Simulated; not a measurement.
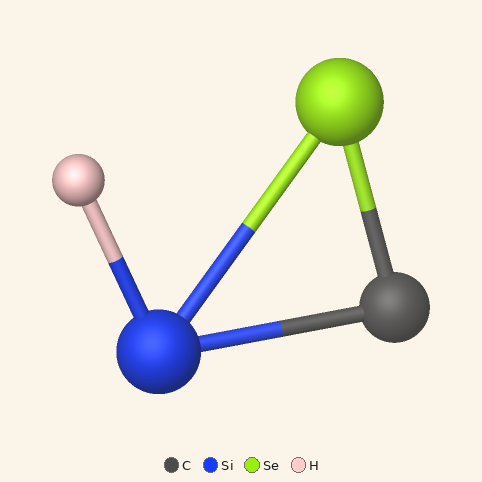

The species has charge +1 and is a spin singlet. The geometry was computed by an optimisation with PBE0-D4/def2-TZVP. No frequency run is at hand to confirm it as a minimum. Properties computed with RKS PBE0-D4/def2-TZVPP.

Predict the main results.

The species is CHSeSi(+).
- HOMO energy (Kohn–Sham orbital): −13.59 eV
- LUMO energy (Kohn–Sham orbital): −9.60 eV
- HOMO–LUMO gap: 3.99 eV

Timing: the PBE0-D4/def2-TZVPP run behind this (4 atoms in its input) took 1.9 s on 2 threads of Arm Neoverse V2. The host was shared, and the program was a development build.
